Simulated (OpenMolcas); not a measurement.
## Run report: Re⁶⁺ complex, multiconfigurational calculation

System: Re⁶⁺ with 6 ligands (NCH; octahedron, 1.93 Å), with no charges around it.
Method: state-averaged CASSCF, active space 1 electron in the shell 5d, basis ANO-RCC-VTZP on the metal and ANO-RCC-VDZP on the ligands, DKH2 scalar Hamiltonian, spin-orbit coupling by RASSI with atomic mean-field integrals (OpenMolcas).

### Input file
```
&GATEWAY
Coord
19

Re 0.0 0.0 0.0
N 1.930000 0.000000 0.000000
C 3.080000 0.000000 0.000000
H 4.150000 0.000000 0.000000
N 0.000000 1.930000 0.000000
C 0.000000 3.080000 0.000000
H 0.000000 4.150000 0.000000
N -1.930000 0.000000 0.000000
C -3.080000 0.000000 0.000000
H -4.150000 0.000000 0.000000
N 0.000000 -1.930000 0.000000
C 0.000000 -3.080000 0.000000
H 0.000000 -4.150000 0.000000
N 0.000000 0.000000 1.930000
C 0.000000 0.000000 3.080000
H 0.000000 0.000000 4.150000
N 0.000000 0.000000 -1.930000
C 0.000000 0.000000 -3.080000
H 0.000000 0.000000 -4.150000
Basis=Re.ANO-RCC-VTZP,C.ANO-RCC-VDZP,H.ANO-RCC-VDZP,N.ANO-RCC-VDZP
Group=XYZ
NoMove
AngMom=0.0 0.0 0.0
AMFI
RICD
&SEWARD
&RASSCF
FileOrb=start.orb
Symmetry=1
Spin=2
nActEl=1 0 0
Inactive=36 40
Ras2=5 0
CIRoot=5 5 1
SDav=5
CIMx=300
Iter=150 100
PrWF=0.3
OrbListing=Nothing
MaxOrb=0
LevShft=1.0
>>> COPY $Project.JobIph JOB001
&RASSI
NrOfJobIphs=1 5
1 2 3 4 5
IphNames
JOB001
EJob
SpinOrbit
DIPRint=1.0
SOCoupling=1000.0
Subsets=2
Property=9
'ANGMOM' 1 'ANGMOM' 2 'ANGMOM' 3 'MLTPL  1' 1 'MLTPL  1' 2 'MLTPL  1' 3
'AMFI' 1 'AMFI' 2 'AMFI' 3
SOProperty=3
'ANGMOM' 1 'ANGMOM' 2 'ANGMOM' 3
```

The file start.orb holds starting orbitals from an earlier step. A driver script formed the levels outside the program, from RASSI's spin-orbit matrix and the active-space energies, averaged over the components of each term or state.

Hardware: 1 thread of Arm Neoverse V2, 24 GiB of memory available, shared host.

Launched with:
```bash
OMP_NUM_THREADS=1 MOLCAS_MEM=2457 MOLCAS_PROJECT=a pymolcas a.inp > a.log  # once for each step of the input, in one work folder
```

### Output (extracts)
```
--- SEWARD ---
Basis set label: RE.ANO-RCC...8S7P5D3F2G1H.

      Electronic valence basis set:
      ------------------
      Associated Effective Charge  75.000000 au
      Associated Actual Charge     75.000000 au
      Nuclear Model: Point charge

      Shell  nPrim  nBasis  Cartesian Spherical Contaminant
         s      24       8        X
         p      21       7        X
         d      15       5                 X
         f      11       3                 X
         g       4       2                 X
         h       2       1                 X
                  Relativistic Douglas-Kroll-Hess integrals:
                    - DKH order of Hamiltonian: 2
                    - DKH order of Properties : 0
                  Atomic mean-field integrals
--- RASSCF ---
Wave function specifications:
      -----------------------------

      Number of closed shell electrons         152
      Number of electrons in active shells       1
      Max number of holes in RAS1 space          0
      Max nr of electrons in RAS3 space          0
      Number of inactive orbitals               76
      Number of active orbitals                  5
      Number of secondary orbitals             221
      Spin quantum number                      0.5
      State symmetry                             1
Orbital specifications:
      -----------------------

      Symmetry species                           1   2
                                                ag  au
      Frozen orbitals                            0   0
      Inactive orbitals                         36  40
      Active orbitals                            5   0
      RAS1 orbitals                              0   0
      RAS2 orbitals                              5   0
      RAS3 orbitals                              0   0
      Secondary orbitals                       109 112
      Deleted orbitals                           0   0
      Number of basis functions                150 152
      Number of CSFs                             5
      Number of root(s) required                 5
      Iter CI   SX   CI       RASSCF       Energy    max ROT     max BLB   max BLB  Level Ln srch  Step   QN
          iter iter root      energy       change     param      element    value   shift minimum  type update
 Nr of preliminary CI iterations:   1
      Total energies have been shifted. Add               -17000.00 au
        1   1   15    0  -228.18728007    0.00E+00   1.31E-01*  29  39 1 -5.97E-01*  1.43   0.00    SX    NO
        2   1   16    0  -229.58784004   -1.40E+00*  1.36E-01*  30  41 1  5.09E-01*  1.11   0.00    SX    NO
        3   1   16    0  -230.20944151   -6.22E-01*  9.45E-02   29  39 1 -3.11E-01*  0.85   0.00    SX    NO
        4   1   17    0  -230.43345164   -2.24E-01* -5.36E-02   30  41 1  1.12E-01*  0.68   0.00    SX    NO
        5   1   17    0  -230.50336905   -6.99E-02* -5.90E-02   33  37 1 -6.92E-02*  0.65   1.83    QN   YES
        6   1   16    0  -230.53458031   -3.12E-02* -2.27E-02   29  39 1  2.87E-02*  0.63   1.20    QN   YES
        7   1   15    0  -230.53996992   -5.39E-03* -1.35E-02   29  39 1  2.11E-02*  0.64   1.18    QN   YES
        8   1   14    0  -230.54164521   -1.68E-03* -1.03E-02   29  39 1  1.65E-02*  0.64   1.80    LS   YES
        9   1   14    0  -230.54205835   -4.13E-04*  6.57E-03   30  41 1 -1.31E-02*  0.64   1.05    QN   YES
       10   1   14    0  -230.54247565   -4.17E-04*  3.27E-03   30  41 1 -3.65E-03*  0.64   1.50    LS   YES
       11   1   13    0  -230.54252851   -5.29E-05*  1.72E-03   25  66 1 -2.49E-03*  0.64   1.01    QN   YES
       12   1   12    0  -230.54256838   -3.99E-05* -5.89E-04   28  82 1  7.95E-04*  0.64   1.32    QN   YES
       13   1   11    0  -230.54257480   -6.42E-06* -9.07E-05   13  54 2  2.51E-04*  0.64   1.08    QN   YES
       14   1    9    0  -230.54257520   -4.01E-07* -7.00E-05   34  79 1 -6.40E-05   0.64   1.43    QN   YES
       15   1    7    0  -230.54257529   -8.79E-08* -2.40E-05   30  41 1  2.52E-05   0.64   1.17    QN   YES
       16   1    6    0  -230.54257530   -7.44E-09  -8.44E-06   30  41 1  1.11E-05   0.64   1.32    QN   YES
      Convergence after 16 iterations
       17   1    6    0  -230.54257530   -9.39E-10  -8.44E-06   26  41 1  1.91E-06   0.64   1.32    QN   YES
      Natural orbitals and occupation numbers for root  1
      sym 1:  -0.000000  -0.000000  -0.000000   1.000000   0.000000
      Natural orbitals and occupation numbers for root  2
      sym 1:   0.000000   1.000000  -0.000000   0.000000   0.000000
      Natural orbitals and occupation numbers for root  3
      sym 1:   1.000000  -0.000000  -0.000000   0.000000   0.000000
::    RASSCF root number  1 Total energy: -17230.64205656
::    RASSCF root number  2 Total energy: -17230.64205656
::    RASSCF root number  3 Total energy: -17230.64205656
::    RASSCF root number  4 Total energy: -17230.39335342
::    RASSCF root number  5 Total energy: -17230.39335341
--- RASSI ---
SPIN-FREE ENERGIES:
  (Shifted by EMIN (a.u.) =     -17230.6420565582)

 SF State       Relative EMIN(au)   Rel lowest level(eV)    D:o, cm**(-1)

     1             0.0000000000        0.0000000000              0.0000
     2             0.0000000000        0.0000000000              0.0000
     3             0.0000000010        0.0000000273              0.0002
     4             0.2487031432        6.7675572912          54584.0307
     5             0.2487031443        6.7675573212          54584.0309
     Dipole printing threshold changed to   1.00000000E+00
Eigenvalues of complex Hamiltonian:
   -----------------------------------
  (Shifted by EMIN (a.u.) =     -17230.6420565582)

 SO State       Relative EMIN(au)   Rel lowest level(eV)    D:o, cm**(-1)

     1            -0.0073485545        0.0000000000              0.0000
     2            -0.0073485545        0.0000000000              0.0000
     3            -0.0073485538        0.0000000182              0.0001
     4            -0.0073485538        0.0000000182              0.0001
     5             0.0124387030        0.5384387049           4342.8010
     6             0.0124387030        0.5384387049           4342.8010
     7             0.2498323464        6.9982488284          56444.6834
     8             0.2498323464        6.9982488284          56444.6834
     9             0.2498323475        6.9982488584          56444.6837
    10             0.2498323475        6.9982488584          56444.6837
Weights of the five most important spin-orbit-free states for each spin-orbit state.

 SO State  Total energy (au)           Spin-free states, spin, and weights
 -------------------------------------------------------------------------------------------------------
    1        -0.007349       1 0.5  0.4979    2 0.5  0.4977    4 0.5  0.0044    5 0.5  0.0000    3 0.5  0.0000
    2        -0.007349       1 0.5  0.4979    2 0.5  0.4977    4 0.5  0.0044    5 0.5  0.0000    3 0.5  0.0000
    3        -0.007349       3 0.5  0.6637    2 0.5  0.1661    1 0.5  0.1658    5 0.5  0.0044    4 0.5  0.0000
    4        -0.007349       3 0.5  0.6637    2 0.5  0.1661    1 0.5  0.1658    5 0.5  0.0044    4 0.5  0.0000
    5         0.012439       3 0.5  0.3333    1 0.5  0.3333    2 0.5  0.3333    5 0.5  0.0000    4 0.5  0.0000
    6         0.012439       3 0.5  0.3333    1 0.5  0.3333    2 0.5  0.3333    5 0.5  0.0000    4 0.5  0.0000
    7         0.249832       4 0.5  0.9956    1 0.5  0.0023    2 0.5  0.0021    3 0.5  0.0000    5 0.5  0.0000
    8         0.249832       4 0.5  0.9956    1 0.5  0.0023    2 0.5  0.0021    3 0.5  0.0000    5 0.5  0.0000
    9         0.249832       5 0.5  0.9956    3 0.5  0.0029    2 0.5  0.0009    1 0.5  0.0006    4 0.5  0.0000
   10         0.249832       5 0.5  0.9956    3 0.5  0.0029    2 0.5  0.0009    1 0.5  0.0006    4 0.5  0.0000
 -------------------------------------------------------------------------------------------------------
```

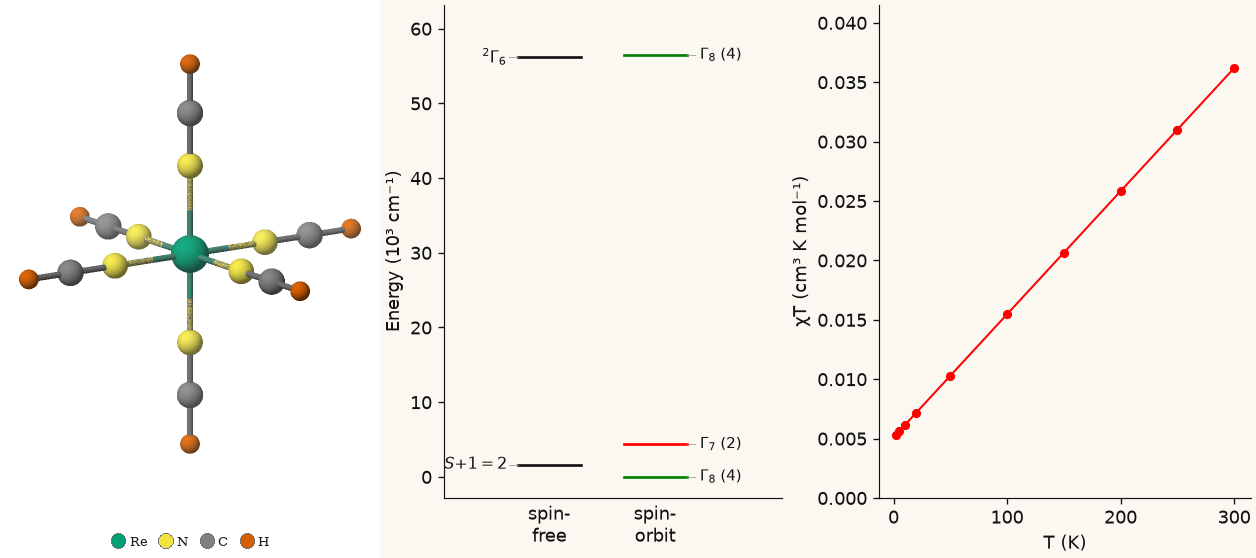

Re⁶⁺ (5d) with 6 ligands, HCN (bound by N), at 1.93 Å (arrangement: octahedron, Oh), and its levels and susceptibility. Labels give the representation in O, Td, D4 or D3 as the site allows (double group for half-integer spin) where it could be assigned and, in brackets, the degeneracy; spin-free states, where drawn, share the zero of the spin-orbit levels. Powder susceptibility by Van Vleck's formula. The ground level is Γ₈, 4-fold degenerate, 100 % from states of spin multiplicity 2. The next level lies at 4,340 cm⁻¹ (Γ₇). χT is 0.00531 cm³ K mol⁻¹ at 2 K and 0.0362 at 300 K, an effective moment of 0.54 μB. The active orbitals hold 67 to 71 % metal character (Löwdin), and the Mulliken charge of the metal is +2.33.

### Results in brief

- outcome: converged
- energy of the lowest spin-free term: −17230.64206 hartree
- energy of the lowest spin-orbit level: −17230.64941 hartree
- largest spread among components of a term: 0.0 cm⁻¹
- wall time: 1.8 min
- peak memory: 0.65 GiB

### Remarks

Limits: covalent bonds, ligand orbitals missing from the active space; distances are set from ionic radii, not optimised.
